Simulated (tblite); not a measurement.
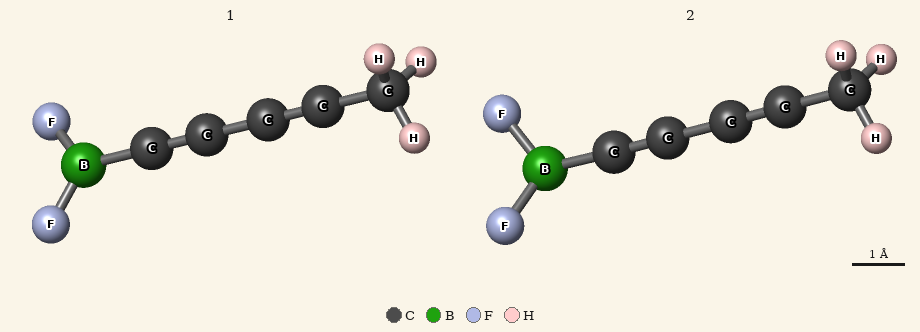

Two geometries of C₅H₃BF₂, drawn at one scale. One is the start of a relaxation, the other its converged end. Style: ball-and-stick. Shown at a tilt.

Method: GFN2-xTB geometry optimisation, gas phase (tblite 0.8.0). 

Q: Which one is relaxed?

A: Structure 1 is the relaxed one. The largest move after the best rigid fit is that of an F atom, 0.24 Å. By element the largest moves are F 0.24 Å, B 0.20 Å, C 0.16 Å, H 0.10 Å. Some distances before and after: B–F 1.462 → 1.321 Å, C–C 1.411 → 1.353 Å, B–C 1.534 → 1.503 Å, C–H 1.118 → 1.090 Å. Bond angles that change, for instance: C–B–F 116.3° → 122.8°, C–C–H 106.6° → 110.0°, C–C–H 112.0° → 109.8°. Over 52 geometry steps the energy falls by 0.954 eV. Cost: 0.23 s on 1 thread of Intel(R) Xeon(R) 6975P-C, on a shared host.
